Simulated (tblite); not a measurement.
Geometry relaxation, with input and output: C₆H₁₁NOSi (part 1 of 2)

The run: geometry relaxation of C₆H₁₁NOSi. Method and program: GFN2-xTB geometry optimisation, gas phase (tblite 0.8.0).

It belongs to a series of runs on one base structure; here: H on C replaced by CHO.

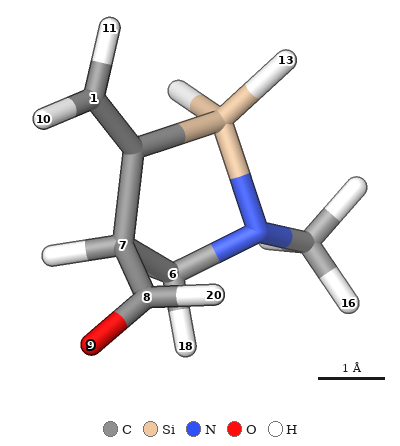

**Figure 1.** The structure as given in the input (stick view, seen at a tilt; atoms are numbered from 1 in the order of the input). Bond lengths as drawn: C–C 1.30 to 1.49 Å, C–H 1.09 to 1.13 Å, C–N 1.42 to 1.46 Å, C–O 1.24 Å, C–Si 1.88 Å, H–Si 1.44 to 1.47 Å and N–Si 1.80 Å.

**Results in brief**

| quantity | value |
| --- | --- |
| outcome | converged |
| total energy | −738.7321 eV |
| hardware | 1 CPU thread, shared host |
| wall time | 1.4 s |
| peak memory | 0.18 GiB |

**Input file**
```
{"job": {"kind": "relax", "xc": "GFN2-xTB", "basis": "xTB"}, "charge": 0, "multiplicity": 1}
C     -1.701800     2.107200     0.266500
C     -0.882600     1.134100    -0.014100
Si     0.992900     1.180100    -0.128000
N      1.133800    -0.602300     0.087500
C      2.410300    -1.043400    -0.361500
C      0.006500    -0.999100    -0.746700
C     -1.219900    -0.281400    -0.284900
C     -1.861900    -0.991300     0.849600
O     -2.989800    -1.480800     0.722900
H     -2.791700     2.014600     0.331900
H     -1.288200     3.103900     0.447000
H      1.368300     1.587600    -1.487800
H      1.600000     1.950900     0.930400
H      3.172800    -0.355800     0.099200
H      2.548300    -0.988300    -1.456700
H      2.651400    -2.048200     0.047700
H      0.243900    -0.810200    -1.816700
H     -0.127200    -2.101100    -0.588600
H     -1.942200    -0.273800    -1.119500
H     -1.327800    -1.091900     1.809200
```

The first line tells a small driver script what to run in tblite; the rest is the geometry in Å.

Run as:
```bash
OMP_NUM_THREADS=1 python <driver script> task.json out
```

**Log**
```
step      E/eV     max force
  0    -737.90068    2.929
  1    -738.09725    3.654
  2    -738.21342    0.963
  3    -738.26419    0.791
  4    -738.32822    0.522
  5    -738.36103    0.432
  6    -738.39347    0.431
  7    -738.42121    0.395
  8    -738.44578    0.364
  9    -738.47117    0.445
 10    -738.49694    0.504
 11    -738.52410    0.460
 12    -738.55228    0.438
 13    -738.57976    0.329
 14    -738.60268    0.323
 15    -738.61986    0.328
 16    -738.63434    0.238
 17    -738.64746    0.247
 18    -738.65763    0.200
 19    -738.66361    0.153
 20    -738.66713    0.118
 21    -738.67003    0.115
 22    -738.67284    0.128
 23    -738.67529    0.148
 24    -738.67700    0.110
 25    -738.67813    0.089
 26    -738.67912    0.072
 27    -738.68017    0.087
 28    -738.68125    0.082
 29    -738.68227    0.090
 30    -738.68317    0.077
 31    -738.68402    0.067
 32    -738.68483    0.076
 33    -738.68565    0.069
 34    -738.68658    0.094
 35    -738.68780    0.089
 36    -738.68945    0.106
 37    -738.69137    0.117
 38    -738.69329    0.092
 39    -738.69508    0.105
 40    -738.69695    0.093
 41    -738.69904    0.117
 42    -738.70119    0.092
 43    -738.70278    0.168
 44    -738.70393    0.200
 45    -738.70502    0.090
 46    -738.70621    0.054
 47    -738.70701    0.047
 48    -738.70762    0.052
 49    -738.70832    0.071
 50    -738.70917    0.079
 51    -738.71028    0.070
 52    -738.71146    0.068
 53    -738.71257    0.081
 54    -738.71369    0.104
 55    -738.71505    0.105
 56    -738.71656    0.081
 57    -738.71777    0.081
 58    -738.71799    0.215
 59    -738.71870    0.064
 60    -738.71897    0.050
 61    -738.71973    0.045
 62    -738.72008    0.060
 63    -738.72065    0.058
 64    -738.72109    0.045
 65    -738.72151    0.032
 66    -738.72176    0.036
 67    -738.72196    0.040
 68    -738.72220    0.040
 69    -738.72253    0.045
 70    -738.72294    0.045
 71    -738.72332    0.037
 72    -738.72361    0.035
 73    -738.72387    0.036
 74    -738.72413    0.030
 75    -738.72437    0.034
 76    -738.72458    0.037
 77    -738.72479    0.033
 78    -738.72509    0.038
 79    -738.72546    0.047
 80    -738.72583    0.051
 81    -738.72613    0.043
 82    -738.72642    0.045
 83    -738.72677    0.051
 84    -738.72718    0.051
 85    -738.72756    0.043
 86    -738.72787    0.043
 87    -738.72820    0.042
 88    -738.72860    0.044
 89    -738.72906    0.043
 90    -738.72947    0.043
 91    -738.72978    0.038
 92    -738.73003    0.037
 93    -738.73028    0.042
 94    -738.73052    0.029
 95    -738.73072    0.043
 96    -738.73088    0.029
 97    -738.73104    0.032
 98    -738.73124    0.046
 99    -738.73143    0.045
100    -738.73159    0.023
101    -738.73168    0.020
102    -738.73174    0.028
103    -738.73182    0.029
104    -738.73191    0.031
105    -738.73197    0.014
106    -738.73200    0.013
107    -738.73203    0.014
108    -738.73205    0.012
109    -738.73207    0.009
```

**Trajectory as extended XYZ (Å, eV, eV/Å), 11 of the 110 frames kept, from step=0 to step=109**
```
20
Properties=species:S:1:pos:R:3:forces:R:3 step=0 energy=-737.90068
C    -1.7018    2.1072    0.2665   -0.9210   1.3080   0.3620
C    -0.8826    1.1341   -0.0141    1.4200  -0.2670   0.2220
Si    0.9929    1.1801   -0.1280   -0.2300  -0.4140   0.5320
N     1.1338   -0.6023    0.0875   -0.5030   2.5670  -0.7060
C     2.4103   -1.0434   -0.3615    1.5370  -0.1750   0.7850
C     0.0065   -0.9991   -0.7467    1.1350  -2.0390   0.2170
C    -1.2199   -0.2814   -0.2849   -1.2420   0.1250  -1.0040
C    -1.8619   -0.9913    0.8496   -2.6970  -1.1370  -0.1020
O    -2.9898   -1.4808    0.7229    2.0970   0.8360   0.5460
H    -2.7917    2.0146    0.3319    0.5080  -0.0310  -0.0250
H    -1.2882    3.1039    0.4470   -0.3620  -0.3860  -0.0930
H     1.3683    1.5876   -1.4878    0.1390   0.1010   0.0290
H     1.6000    1.9509    0.9304    0.2820  -0.0240   0.1430
H     3.1728   -0.3558    0.0992   -0.5070  -0.6220  -0.4510
H     2.5483   -0.9883   -1.4567   -0.0760  -0.2880   0.3330
H     2.6514   -2.0482    0.0477   -0.2610   0.2800  -0.5740
H     0.2439   -0.8102   -1.8167   -0.3670  -0.2070   0.3040
H    -0.1272   -2.1011   -0.5886    0.0290   0.4800  -0.4310
H    -1.9422   -0.2738   -1.1195   -0.1370  -0.2600   0.1660
H    -1.3278   -1.0919    1.8092    0.1530   0.1520  -0.2530
20
Properties=species:S:1:pos:R:3:forces:R:3 step=11 energy=-738.52410
C    -1.7277    2.1030    0.2820   -0.0220  -0.0500  -0.0880
C    -0.8815    1.1288   -0.0094    0.1110  -0.1400   0.0320
Si    1.0011    1.2733   -0.0913   -0.0900   0.2670  -0.2230
N     1.1562   -0.4412   -0.0574   -0.0060   0.2100  -0.4090
C     2.4302   -1.0370   -0.3610    0.0640  -0.1710   0.0640
C     0.0238   -1.0392   -0.7489    0.0750  -0.1390   0.1050
C    -1.2779   -0.3036   -0.3458    0.0270   0.0730  -0.1010
C    -1.9271   -0.9990    0.8257    0.1120   0.1250  -0.0190
O    -3.0215   -1.4955    0.8414    0.3520   0.2100  -0.0550
H    -2.7982    1.9783    0.3112   -0.0520  -0.0580   0.0090
H    -1.3602    3.0971    0.4770   -0.0390  -0.0240   0.0420
H     1.4206    1.8024   -1.4228   -0.0910   0.1370   0.3080
H     1.7401    1.9227    0.9958   -0.1350  -0.1720  -0.0970
H     3.2253   -0.4537    0.0999   -0.1010   0.0380   0.0400
H     2.6366   -1.0770   -1.4419   -0.1140  -0.0490   0.1290
H     2.4725   -2.0452    0.0513    0.0110  -0.1650  -0.0860
H     0.1255   -0.9633   -1.8472    0.0970  -0.0360   0.1850
H     0.0029   -2.1052   -0.4951   -0.1860  -0.0160   0.0080
H    -1.9880   -0.3230   -1.1819    0.0540   0.0450   0.0430
H    -1.2579   -1.0121    1.7055   -0.0640  -0.0850   0.1130
20
Properties=species:S:1:pos:R:3:forces:R:3 step=22 energy=-738.67284
C    -1.7644    2.0656    0.2685    0.0240   0.0090  -0.0170
C    -0.8651    1.1461   -0.0462   -0.0570  -0.0400  -0.0250
Si    1.0078    1.3417   -0.1410   -0.0880  -0.0730   0.0570
N     1.1859   -0.3622   -0.2503   -0.0300  -0.0330  -0.0770
C     2.4180   -1.0796   -0.3841    0.0280  -0.0100   0.0090
C     0.0364   -1.0568   -0.7736   -0.1090   0.0080  -0.0030
C    -1.2386   -0.2836   -0.3846   -0.0390  -0.0080   0.0110
C    -1.8527   -0.9359    0.8271    0.0660   0.0410  -0.0160
O    -2.9580   -1.3982    0.8773    0.0150   0.0480   0.0260
H    -2.8300    1.8776    0.2903    0.0970  -0.0350   0.0110
H    -1.4535    3.0675    0.5166   -0.0470  -0.0110  -0.0250
H     1.3946    2.1689   -1.2972   -0.0150  -0.0110  -0.0230
H     1.7377    1.7964    1.0386   -0.0310  -0.0100   0.0660
H     3.1976   -0.5396    0.1424    0.0840   0.0330   0.0070
H     2.7150   -1.2004   -1.4317    0.0300   0.0180  -0.0510
H     2.3179   -2.0754    0.0518    0.0230  -0.0630   0.0530
H     0.0908   -1.1598   -1.8688    0.0020   0.0310   0.0470
H     0.0041   -2.0743   -0.3567    0.0260   0.0340  -0.0080
H    -1.9747   -0.3215   -1.1938    0.0170   0.0500   0.0010
H    -1.1741   -0.9659    1.7025    0.0040   0.0220  -0.0410
20
Properties=species:S:1:pos:R:3:forces:R:3 step=33 energy=-738.68565
C    -1.7748    2.0539    0.2584    0.0210   0.0100   0.0040
C    -0.8663    1.1451   -0.0561   -0.0140  -0.0140  -0.0130
Si    1.0033    1.3291   -0.1224   -0.0200  -0.0150   0.0400
N     1.1927   -0.3677   -0.2883    0.0210  -0.0100  -0.0140
C     2.4303   -1.0875   -0.3934    0.0010  -0.0120  -0.0060
C     0.0301   -1.0604   -0.7888    0.0150   0.0040  -0.0050
C    -1.2370   -0.2799   -0.3991   -0.0210  -0.0170   0.0050
C    -1.8349   -0.9046    0.8278   -0.0200  -0.0150   0.0470
O    -2.9505   -1.3328    0.9269   -0.0300   0.0390  -0.0110
H    -2.8332    1.8388    0.2925    0.0270   0.0130  -0.0290
H    -1.4814    3.0618    0.4959   -0.0320   0.0230   0.0190
H     1.3816    2.1797   -1.2622    0.0510   0.0180  -0.0080
H     1.6856    1.7576    1.0976   -0.0100  -0.0050   0.0010
H     3.2084   -0.5379    0.1312   -0.0210   0.0190  -0.0230
H     2.7451   -1.2277   -1.4352   -0.0260   0.0280  -0.0020
H     2.3335   -2.0779    0.0618   -0.0160   0.0090   0.0170
H     0.0657   -1.1752   -1.8811    0.0470  -0.0020  -0.0120
H     0.0025   -2.0685   -0.3535   -0.0020  -0.0280  -0.0290
H    -1.9753   -0.2996   -1.2042   -0.0290  -0.0430  -0.0190
H    -1.1305   -0.9355    1.6792    0.0580  -0.0040   0.0370
20
Properties=species:S:1:pos:R:3:forces:R:3 step=44 energy=-738.70393
C    -1.8020    2.0293    0.2107   -0.0060  -0.0360   0.0160
C    -0.8858    1.1264   -0.0996    0.0140  -0.0240  -0.0050
Si    0.9833    1.2976   -0.0653    0.0570   0.0530  -0.0460
N     1.1823   -0.3858   -0.3099    0.0360   0.0220   0.0100
C     2.4333   -1.0783   -0.4158    0.0020  -0.0480   0.0000
C     0.0295   -1.0770   -0.8365    0.0250   0.0170   0.0320
C    -1.2378   -0.3119   -0.4267   -0.0130  -0.0270   0.0120
C    -1.7914   -0.8372    0.8671    0.1240   0.0330   0.0210
O    -2.9415   -1.0869    1.0870   -0.1980  -0.0260  -0.0080
H    -2.8566    1.8017    0.2229   -0.0490   0.0080  -0.0360
H    -1.5310    3.0352    0.4826    0.0260   0.0000  -0.0510
H     1.4890    2.1723   -1.1381   -0.0410   0.0170   0.0340
H     1.5628    1.6757    1.2222    0.0240   0.0090   0.0350
H     3.2096   -0.4862    0.0634   -0.0290  -0.0110  -0.0120
H     2.7255   -1.2571   -1.4573   -0.0260   0.0410  -0.0340
H     2.3704   -2.0492    0.0823    0.0110  -0.0490   0.0410
H     0.0838   -1.1608   -1.9326   -0.0200   0.0240   0.0270
H     0.0083   -2.0994   -0.4325   -0.0210   0.0260  -0.0170
H    -2.0093   -0.3715   -1.1976   -0.0170   0.0080  -0.0160
H    -1.0273   -0.9260    1.6610    0.1000  -0.0340  -0.0020
```

Hardware: one thread of Arm Neoverse N1. The machine was shared with other jobs.
